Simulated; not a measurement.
C2H5AlFGa

Input file:

```
crystal:
  periodic: [false, false, false]
  atoms:
    - {symbol: C, position_ang: [0.500218, -1.819306, 0.075565]}
    - {symbol: C, position_ang: [0.204711, -0.433665, -0.523881]}
    - {symbol: Al, position_ang: [-1.501808, -0.153070, -1.350029]}
    - {symbol: F, position_ang: [-1.889288, 1.433166, -1.764207]}
    - {symbol: Ga, position_ang: [1.873785, 0.018840, -1.675279]}
    - {symbol: H, position_ang: [1.577912, -2.066234, 0.130649]}
    - {symbol: H, position_ang: [0.123840, -1.916931, 1.102256]}
    - {symbol: H, position_ang: [0.038149, -2.625314, -0.510213]}
    - {symbol: H, position_ang: [0.341315, 0.378268, 0.220366]}
    - {symbol: H, position_ang: [-2.524085, -1.271849, -1.819701]}
basis:
  gaussian: {orbitals: def2-TZVPD}
hamiltonian: {xc: {name: PBE0}}
output: {forces: true, orbitals: {seedname: orbitals}}
```

Command:

```sh
dft run input.yaml --threads 2 --pin off --max-ram 4350MiB --events-out events.jsonl --progress --plain --runs-dir runs
```

Geometry: PBE0-D3(BJ)/pcseg-1.

Method: isolated molecule in a Gaussian basis; Kohn-Sham density functional theory, functional PBE0.

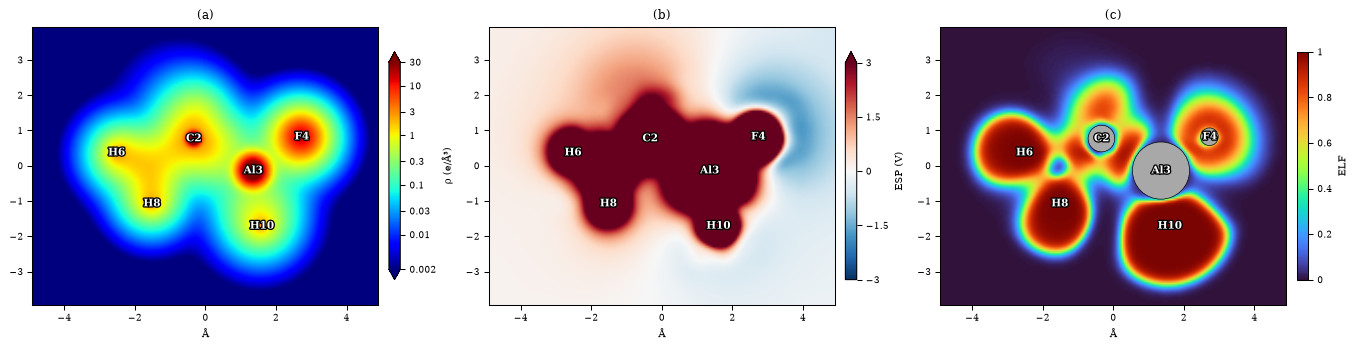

Figure 1. (a) total electron density; (b) electrostatic potential; (c) electron localisation function on the plane of atoms C2, Al3 and H10. Grey discs cover the atomic cores in the ELF map.

Question: Read the bonding off the picture.

Answer: Atoms in the plane: C, Al, F and H.
Al–F (1.68 Å): the density is about 0.82 e/Å³ at the midpoint; the ELF peaks at about 0.85 in the valence shell of F, 0.6 Å from its nucleus, and is about 0.30 at the midpoint.
C–Al (1.92 Å): the density is about 0.73 e/Å³ at the midpoint; the ELF peaks at about 0.95 between the atoms (a shared but strongly polarised pair).
Al–H (1.59 Å): ρ at the midpoint is about 0.56 e/Å³; the ELF climbs to about 1 towards the hydrogen.
The ELF also peaks beside F4, away from the bonds: lone-pair regions.
In this plane, outside the dense part of the molecule, the potential is most negative (−1.7 V) near F4.

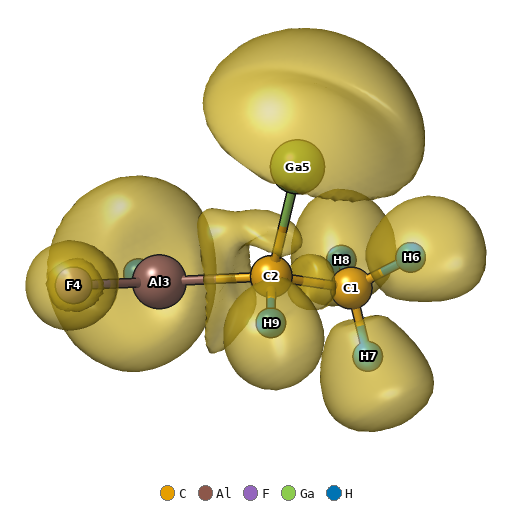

Figure 2. Isosurface of the electron localisation function at 0.8 (yellow), seen from one side. Core shells and regions of very low density are left out.

Question: Describe the localisation domains.

Answer: The ELF exceeds this value in one region between bonded C–C atoms (shared pairs), five regions around hydrogen nuclei, one lobe of the valence shell of C pointing towards Al (polar bonds), one lobe on Ga, pointing away from the bonds (lone pairs) and one region wrapped around F (its valence shell). Profiles from the grid: C–C (1.54 Å): the ELF peaks at about 0.95 between the atoms: a shared electron pair.

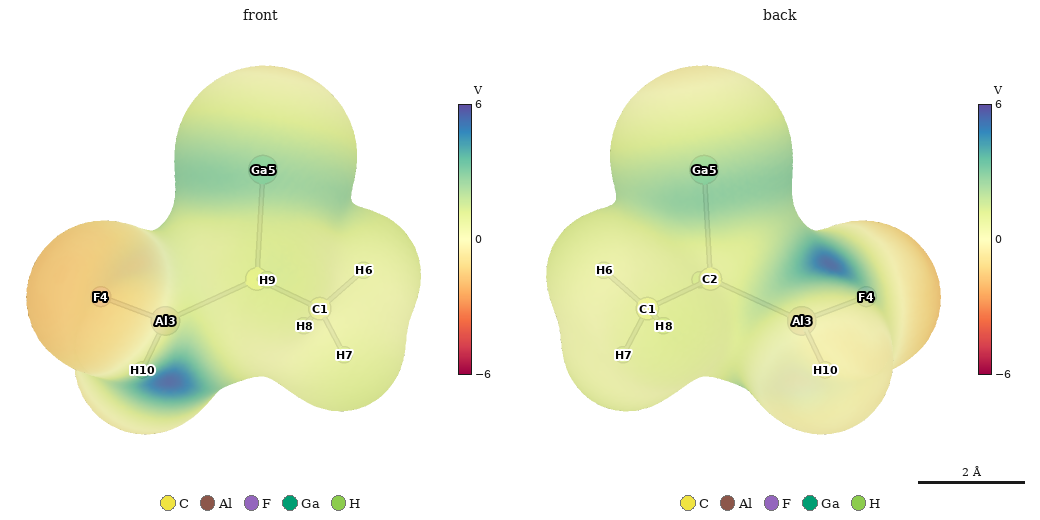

Figure 3. The electrostatic potential painted on the density surface at 0.004 e/bohr³, seen from the front and from behind; red is negative and blue positive.

Question: Which sites attract a positive test charge, and which a negative one?

Answer: A positive charge is drawn to the negative regions and a negative charge to the positive ones. The most negative region (about −1.7 V) lies over F4, the most positive (about +5.1 V) over Al3.

Time and hardware: the run behind this (10 atoms in its input) took 10 s (wall time) on 2 threads of Arm Neoverse V2. The host was shared with other jobs. The program was a development build.
